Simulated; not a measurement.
Geometry relaxation of BNH4F

BNH4F, multiplicity 2, computed with UKS PBE/def2-SVP.

The input holds or restrains some coordinates. It belongs to a series of runs on one base structure; here: pulled along the bonds that form and break, towards end A.

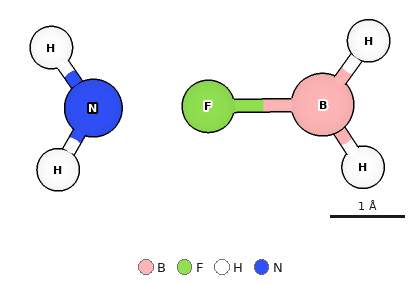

Fig. 1: The starting structure (ball-and-stick view, seen at a tilt). Bond lengths as drawn: B–F 1.57 Å, B–H 1.19 Å and H–N 1.06 Å.

### Results in brief

| quantity | value |
| --- | --- |
| outcome | converged under the restraints of the input |
| total energy | −4937.1029 eV |
| mean-field energy | −4937.1029 eV |
| ⟨S²⟩ | 0.753 |
| largest force (length of the vector) at the end, held atoms and coordinates included | 0.338 eV/Å |
| hardware | 1 thread of Arm Neoverse V2, 24 GiB of memory available, shared host |
| wall time | 35 s |
| peak memory | 0.15 GiB |

### The input
```yaml
crystal:
  periodic: [false, false, false]
  atoms:
    - { symbol: B, position_ang: [0.0, 0.0, 0.0] }
    - { symbol: F, position_ang: [0.0, 0.0, 1.57] }
    - { symbol: H, position_ang: [1.0305, 0.0, -0.595] }
    - { symbol: H, position_ang: [-1.0305, 0.0, -0.595] }
    - { symbol: "N", position_ang: [0.0, 0.0, 3.15] }
    - { symbol: H, position_ang: [-0.496, -0.7725, 3.68] }
    - { symbol: H, position_ang: [0.496, 0.7725, 3.68] }
magnetization:
  spin_polarized: true
  initial_magnetization: 1
basis:
  gaussian: { orbitals: def2-SVP }
hamiltonian:
  xc: pbe
relax:
  f_tol: 0.15
  max_steps: 25
  restrain:
    - { distance: [1, 4], at: 2.48, k: 30.0 }
    - { distance: [0, 1], at: 1.32, k: 30.0 }
output:
  orbitals: {}
```

Command:
```bash
dft run input.yaml --threads 1 --pin off --max-ram 2048MiB --backend cpu --events-out ev --progress --plain --runs-dir out
```

### What the program printed
```
The last accepted step is kept in [file] (removed where the run ends without a failure and the disk answers)
Engine: dft, aarch64-unknown-linux-gnu
Functional definition: PBE
  parameter kappa = 0.804
  parameter beta = 0.06672455060314922
  exchange = pbe_x(kappa = kappa, mu = beta*pi^2/3)
  correlation = pbe_c(beta = beta)
706 factors; their error is unknown
mean field evaluation 1: about -4927.2482 eV, gradient 3.6e1 eV
mean field evaluation 2: about -4853.2440 eV, gradient 9.6e1 eV
mean field evaluation 4: about -4932.5637 eV, gradient 8.3e0 eV
mean field evaluation 8: about -4932.9112 eV, gradient 1.4e-1 eV
mean field evaluation 16: about -4932.8809 eV, gradient 2.0e-3 eV
mean field evaluation 32: about -4932.8807 eV, gradient 4.6e-2 eV
mean field evaluation 64: about -4931.1182 eV, gradient 2.6e0 eV
mean field evaluation 96: about -4931.4417 eV, gradient 5.3e0 eV
mean field -4932.88088026 eV, -181.2800287228 hartree, gradient 1.0e-5 eV, S^2 0.758166; 11 other end points of the search recorded, 0 dependent functions left out
the calculation of the forces begins
reference -4932.88091527 eV, -181.2800300093 hartree; 13, 12 occupied and 49, 50 virtual orbitals, 706 factors
relax step   1: F+E_penalty+E_count = -4932.88088026 eV  Δ(F+E_penalty+E_count) = +0.000e0 eV  max|allowed force component| = 8.968e0 eV/Å  E_restraint = 13.08750000 eV  max|allowed force component, restraints' pulls added| = 4.347e1 eV/Å  Δτ_max = 0.0000 Å  (332 SCF iters, accepted)
  distance F 1 - N 4 = 1.5800 Å
  distance B 0 - F 1 = 1.5700 Å
these checks for a lower state are left out or cut short: starts, cluster_reference, orbital_swaps, neighbouring_geometries, increment
706 factors; their error is unknown
mean field -4934.96780199 eV, -181.3567216817 hartree, gradient 1.7e-6 eV, S^2 0.752070; 0 other end points of the search recorded, 0 dependent functions left out
[... from here on the field's lines of each further geometry are left out, up to the last ...]
relax step   2: F+E_penalty+E_count = -4934.96780199 eV  Δ(F+E_penalty+E_count) = -2.087e0 eV  max|allowed force component| = 4.531e0 eV/Å  E_restraint = 4.68474558 eV  max|allowed force component, restraints' pulls added| = 2.360e1 eV/Å  Δτ_max = 0.1948 Å  (55 SCF iters, accepted)
relax step   3: F+E_penalty+E_count = -4935.47566382 eV  Δ(F+E_penalty+E_count) = -5.079e-1 eV  max|allowed force component| = 3.986e0 eV/Å  E_restraint = 0.55583236 eV  max|allowed force component, restraints' pulls added| = 6.468e0 eV/Å  Δτ_max = 0.1968 Å  (109 SCF iters, accepted)
relax step   4: F+E_penalty+E_count = -4935.86755551 eV  Δ(F+E_penalty+E_count) = -3.919e-1 eV  max|allowed force component| = 2.241e0 eV/Å  E_restraint = 0.06984074 eV  max|allowed force component, restraints' pulls added| = 2.659e0 eV/Å  Δτ_max = 0.0983 Å  (32 SCF iters, accepted)
relax step   5: F+E_penalty+E_count = -4936.45516086 eV  Δ(F+E_penalty+E_count) = -5.876e-1 eV  max|allowed force component| = 2.376e0 eV/Å  E_restraint = 0.01091387 eV  max|allowed force component, restraints' pulls added| = 1.930e0 eV/Å  Δτ_max = 0.1500 Å  (34 SCF iters, accepted)
relax step   6: F+E_penalty+E_count = -4936.90083005 eV  Δ(F+E_penalty+E_count) = -4.457e-1 eV  max|allowed force component| = 1.932e0 eV/Å  E_restraint = 0.00120897 eV  max|allowed force component, restraints' pulls added| = 1.692e0 eV/Å  Δτ_max = 0.1915 Å  (35 SCF iters, accepted)
relax step   7: F+E_penalty+E_count = -4937.00629788 eV  Δ(F+E_penalty+E_count) = -1.055e-1 eV  max|allowed force component| = 1.245e0 eV/Å  E_restraint = 0.01492458 eV  max|allowed force component, restraints' pulls added| = 1.009e0 eV/Å  Δτ_max = 0.2000 Å  (34 SCF iters, accepted)
relax step   8: F+E_penalty+E_count = -4937.07591534 eV  Δ(F+E_penalty+E_count) = -6.962e-2 eV  max|allowed force component| = 4.922e-1 eV/Å  E_restraint = 0.00440051 eV  max|allowed force component, restraints' pulls added| = 1.815e-1 eV/Å  Δτ_max = 0.1836 Å  (34 SCF iters, accepted)
relax step   9: F+E_penalty+E_count = -4937.08571053 eV  Δ(F+E_penalty+E_count) = -9.795e-3 eV  max|allowed force component| = 4.011e-1 eV/Å  E_restraint = 0.00333085 eV  max|allowed force component, restraints' pulls added| = 1.148e-1 eV/Å  Δτ_max = 0.0587 Å  (30 SCF iters, accepted)
relax step  10: F+E_penalty+E_count = -4937.04367072 eV  Δ(F+E_penalty+E_count) = +4.204e-2 eV  max|allowed force component| = 1.521e0 eV/Å  E_restraint = 0.01678004 eV  max|allowed force component, restraints' pulls added| = 1.708e0 eV/Å  Δτ_max = 0.1948 Å  (34 SCF iters, rejected (line search))
relax step  11: F+E_penalty+E_count = -4937.09278117 eV  Δ(F+E_penalty+E_count) = -7.071e-3 eV  max|allowed force component| = 3.652e-1 eV/Å  E_restraint = 0.00269878 eV  max|allowed force component, restraints' pulls added| = 3.223e-1 eV/Å  Δτ_max = 0.0941 Å  (30 SCF iters, accepted)
the calculation of the forces begins
reference -4937.10287463 eV, -181.4351841541 hartree; 13, 12 occupied and 49, 50 virtual orbitals, 706 factors
relax step  12: F+E_penalty+E_count = -4937.10284134 eV  Δ(F+E_penalty+E_count) = -1.006e-2 eV  max|allowed force component| = 3.195e-1 eV/Å  E_restraint = 0.00302588 eV  max|allowed force component, restraints' pulls added| = 4.458e-2 eV/Å  Δτ_max = 0.0837 Å  (30 SCF iters, accepted)
  distance F 1 - N 4 = 2.4927 Å
  distance B 0 - F 1 = 1.3264 Å
```

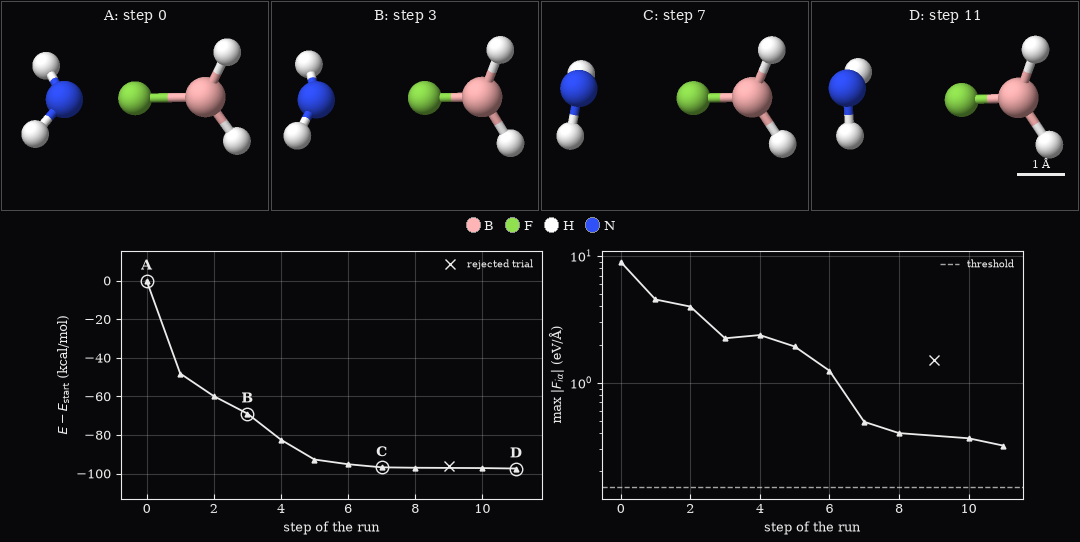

Fig. 2: Frames of the restrained relaxation (ball-and-stick view, seen at a tilt) above the curves, on which the letters mark them (the first geometry is step 0 here and step 1 in the log).

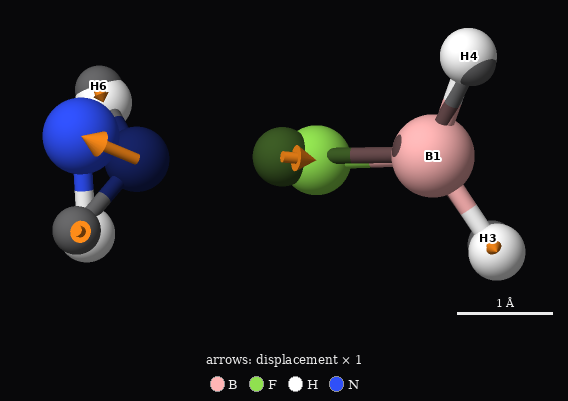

Fig. 3: Start (faint) and end (solid) with the displacements as orange arrows, at true length (ball-and-stick view, seen at a tilt). The two geometries are laid on each other by the best rigid fit. Over 11 geometry steps the energy falls by 97.4 kcal/mol. The largest force component goes from 9 to 0.32 eV/Å. The line search rejected the trial step at point 9 (counted from 0) and went back. N5 moves most after the best rigid fit: 0.71 Å. By element the largest moves are N 0.71 Å, F 0.39 Å, H 0.28 Å, B 0.07 Å. Distances before and after: B1–F2 1.570 → 1.326 Å, B1–H3 1.190 → 1.218 Å, N5–H6 1.060 → 1.045 Å. Among the angles that change: H6–N5–H7 120.0° → 99.9°, H3–B1–H4 120.0° → 124.9°, F2–B1–H3 120.0° → 117.3°. (Atoms are counted from 1 in the order of the input.)

```
706 factors; their error is unknown
mean field -4937.10284134 eV, -181.4351829306 hartree, gradient 2.2e-5 eV, S^2 0.752503; 1 other end points of the search recorded, 0 dependent functions left out
the calculation of the forces begins
reference -4937.10287463 eV, -181.4351841541 hartree; 13, 12 occupied and 49, 50 virtual orbitals, 706 factors
Total energy: -4937.10287463 eV, -181.4351841541 hartree
Atom 0 at     0.032504    -0.025073    -0.055033 Å, force    -0.022796     0.035407    -0.166027 eV/Å
Atom 1 at     0.119946    -0.195464     1.257422 Å, force     0.105541    -0.117704    -0.155394 eV/Å
Atom 2 at     1.074301     0.117391    -0.669803 Å, force    -0.001535     0.005742    -0.004876 eV/Å
Atom 3 at    -1.077096    -0.028498    -0.554896 Å, force     0.002258    -0.001303     0.006574 eV/Å
Atom 4 at    -0.399164     0.325580     3.639144 Å, force    -0.076808     0.080386     0.319527 eV/Å
Atom 5 at    -0.377788    -0.719446     3.631976 Å, force    -0.005431     0.002965     0.006168 eV/Å
Atom 6 at     0.627298     0.525510     3.641189 Å, force    -0.001228    -0.005492    -0.005973 eV/Å
Dipole moment:     0.286796    -0.226828    -0.134172 e Å
```

### Trajectory as extended XYZ (Å, eV, eV/Å), 12 frames, from step=1 to step=12
```
7
Properties=species:S:1:pos:R:3:forces:R:3 step=1 energy=-4932.88088
B     0.0000    0.0000    0.0000    0.0000   0.0000   2.0794
F     0.0000    0.0000    1.5700    0.0000   0.0000  -8.9678
H     1.0305    0.0000   -0.5950    0.7257   0.1097   0.1967
H    -1.0305    0.0000   -0.5950   -0.7257  -0.1097   0.1967
N     0.0000    0.0000    3.1500    0.0000   0.0000   8.2546
H    -0.4960   -0.7725    3.6800    0.5161   1.0317  -0.8798
H     0.4960    0.7725    3.6800   -0.5161  -1.0317  -0.8798
7
Properties=species:S:1:pos:R:3:forces:R:3 step=2 energy=-4934.96780
B     0.0000    0.0000   -0.0276    0.0000   0.0000   2.2655
F     0.0000    0.0000    1.3752    0.0000   0.0000  -4.5309
H     1.0448    0.0023   -0.5950    0.6512   0.0267  -0.0922
H    -1.0448   -0.0023   -0.5950   -0.6512  -0.0267  -0.0922
N     0.0000    0.0000    3.3025    0.0000   0.0000   2.7372
H    -0.5028   -0.7783    3.7150   -0.0718  -0.0587  -0.1437
H     0.5028    0.7783    3.7150    0.0718   0.0587  -0.1437
7
Properties=species:S:1:pos:R:3:forces:R:3 step=3 energy=-4935.47566
B     0.0000    0.0000   -0.0588    0.0000   0.0000  -3.9863
F     0.0000    0.0000    1.1784    0.0000   0.0000   3.4690
H     1.0615   -0.0001   -0.6062    0.5704   0.0007  -0.5349
H    -1.0615    0.0001   -0.6062   -0.5704  -0.0007  -0.5349
N     0.0000    0.0000    3.4846    0.0000   0.0000  -1.8375
H    -0.5165   -0.8048    3.7491   -0.3599  -0.5591   1.7123
H     0.5165    0.8048    3.7491    0.3599   0.5591   1.7123
7
Properties=species:S:1:pos:R:3:forces:R:3 step=4 energy=-4935.86756
B     0.0000    0.0000   -0.1495    0.0000   0.0000  -1.4061
F     0.0000    0.0000    1.1287    0.0000   0.0000   1.4210
H     1.0828   -0.0001   -0.6693    0.3149   0.0010  -0.5137
H    -1.0828    0.0001   -0.6693   -0.3149  -0.0010  -0.5137
N     0.0000    0.0000    3.5548    0.0000   0.0000  -2.2411
H    -0.5192   -0.8088    3.8473   -0.0519  -0.0786   1.6268
H     0.5192    0.8088    3.8473    0.0519   0.0786   1.6268
7
Properties=species:S:1:pos:R:3:forces:R:3 step=5 energy=-4936.45516
B     0.0000   -0.0032   -0.2128   -0.0033   0.0468  -0.6256
F    -0.0062    0.0102    1.0846    0.0245  -0.0315   0.5064
H     1.0855   -0.0008   -0.7425    0.1898  -0.0186  -0.3406
H    -1.0811   -0.0054   -0.7517   -0.1771  -0.0213  -0.3406
N    -0.0502    0.0329    3.5493   -0.6976   0.5169  -2.3761
H    -0.4669   -0.7797    3.9795    0.2642  -0.3537   1.5993
H     0.5190    0.7460    3.9835    0.3995  -0.1386   1.5772
7
Properties=species:S:1:pos:R:3:forces:R:3 step=6 energy=-4936.90083
B     0.0015   -0.0056   -0.2782   -0.0273   0.0781  -0.1807
F    -0.0125    0.0196    1.0374    0.0572  -0.0651  -0.2247
H     1.0859   -0.0033   -0.8290    0.0610  -0.0271  -0.0890
H    -1.0733   -0.0124   -0.8490   -0.0308  -0.0292  -0.0876
N    -0.1686    0.1097    3.5189    0.4136  -0.1648   1.9315
H    -0.3749   -0.7589    4.1417    0.4185   1.0853  -0.6404
H     0.5419    0.6509    4.1481   -0.8922  -0.8771  -0.7092
7
Properties=species:S:1:pos:R:3:forces:R:3 step=7 energy=-4937.00630
B     0.0089    0.0014   -0.2183   -0.0024  -0.1791  -0.0385
F     0.0072   -0.0432    1.1069    0.0791  -0.0286  -0.4029
H     1.0879    0.0038   -0.7875    0.0054   0.0701   0.0306
H    -1.0656   -0.0098   -0.7946    0.0018   0.0634   0.0374
N    -0.3194    0.2249    3.5821    0.5838  -0.5427   1.2446
H    -0.3099   -0.7774    3.9869    0.0661   1.0087  -0.4592
H     0.5909    0.6002    4.0144   -0.7338  -0.3918  -0.4120
7
Properties=species:S:1:pos:R:3:forces:R:3 step=8 energy=-4937.07592
B     0.0165   -0.0182   -0.1422   -0.0018   0.0404  -0.0974
F     0.0365   -0.0869    1.1829    0.0988  -0.1012  -0.3056
H     1.0889    0.0406   -0.7240   -0.0404  -0.0060   0.0481
H    -1.0691   -0.0169   -0.6977    0.0302  -0.0111   0.0368
N    -0.3712    0.2738    3.6184    0.0451   0.0764   0.4922
H    -0.3153   -0.7576    3.8045    0.0496   0.1219  -0.0735
H     0.6137    0.5651    3.8480   -0.1815  -0.1205  -0.1006
7
Properties=species:S:1:pos:R:3:forces:R:3 step=9 energy=-4937.08571
B     0.0180   -0.0201   -0.1195   -0.0018   0.0255  -0.1298
F     0.0451   -0.1148    1.2032    0.0960  -0.1010  -0.2374
H     1.0876    0.0539   -0.7024   -0.0285   0.0016   0.0313
H    -1.0699   -0.0169   -0.6686    0.0187  -0.0039   0.0263
N    -0.3781    0.2868    3.6275   -0.1141   0.1797   0.4011
H    -0.3201   -0.7496    3.7465    0.0575  -0.0265  -0.0365
H     0.6174    0.5606    3.8033   -0.0278  -0.0755  -0.0549
7
Properties=species:S:1:pos:R:3:forces:R:3 step=10 energy=-4937.04367 accepted=F
B     0.0276   -0.0229   -0.0381    0.0926  -0.1151   0.0855
F     0.1025   -0.2168    1.2824    0.0654  -0.0187  -0.5732
H     1.0833    0.1077   -0.6440   -0.1290   0.0279   0.0848
H    -1.0775   -0.0219   -0.5534    0.0544   0.0360   0.0649
N    -0.4387    0.3512    3.6656    1.5211  -0.7996   0.1098
H    -0.3279   -0.7057    3.5569   -0.5514   0.5520   0.1319
H     0.6308    0.5085    3.6205   -1.0532   0.3175   0.0963
7
Properties=species:S:1:pos:R:3:forces:R:3 step=11 energy=-4937.09278
B     0.0234   -0.0439   -0.0824    0.0056   0.3399  -0.1161
F     0.0740   -0.1565    1.2387    0.0933  -0.1944  -0.2145
H     1.0827    0.0876   -0.6735   -0.0282  -0.1078   0.0073
H    -1.0738   -0.0115   -0.6098    0.0125  -0.1121   0.0093
N    -0.3943    0.3114    3.6407    0.0087  -0.0207   0.3652
H    -0.3359   -0.7356    3.6548   -0.0114   0.1201  -0.0139
H     0.6239    0.5485    3.7216   -0.0806  -0.0250  -0.0372
7
Properties=species:S:1:pos:R:3:forces:R:3 step=12 energy=-4937.10284
B     0.0325   -0.0251   -0.0550   -0.0228   0.0354  -0.1660
F     0.1199   -0.1955    1.2574    0.1055  -0.1177  -0.1554
H     1.0743    0.1174   -0.6698   -0.0015   0.0057  -0.0049
H    -1.0771   -0.0285   -0.5549    0.0023  -0.0013   0.0066
N    -0.3992    0.3256    3.6391   -0.0768   0.0804   0.3195
H    -0.3778   -0.7194    3.6320   -0.0054   0.0030   0.0062
H     0.6273    0.5255    3.6412   -0.0012  -0.0055  -0.0060
```

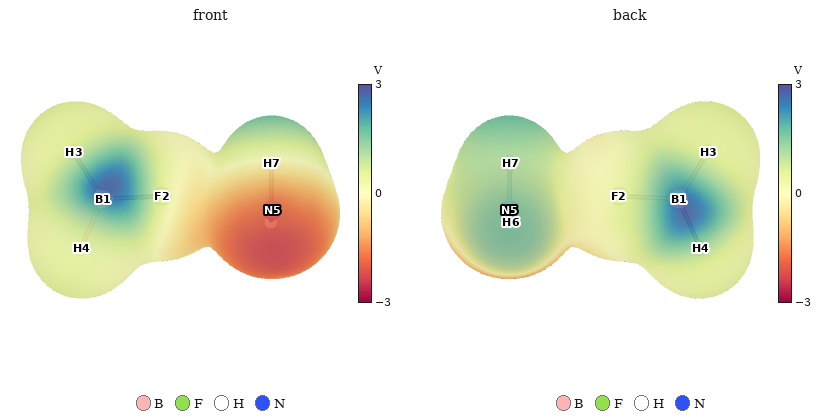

Fig. 4: The molecular electrostatic potential painted on the density surface at 0.004 e/bohr³, seen face on and from behind; the colour scale runs from red (negative) to blue (positive).

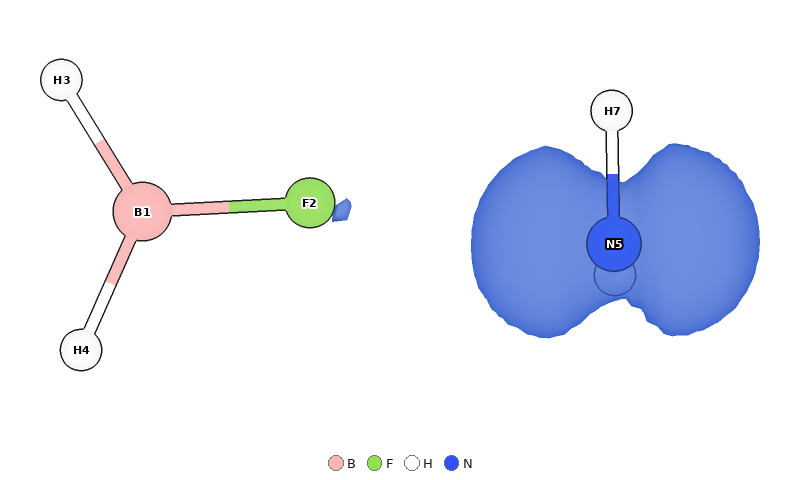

Fig. 5: Isosurfaces of the spin density at +0.08 (blue) and −0.08 e/Å³ (red), seen at a tilt. The unpaired spin (1 electron) lies mostly on N5 (about 0.9), in electrons by Hirshfeld's partition. Only one sign reaches the isovalue.
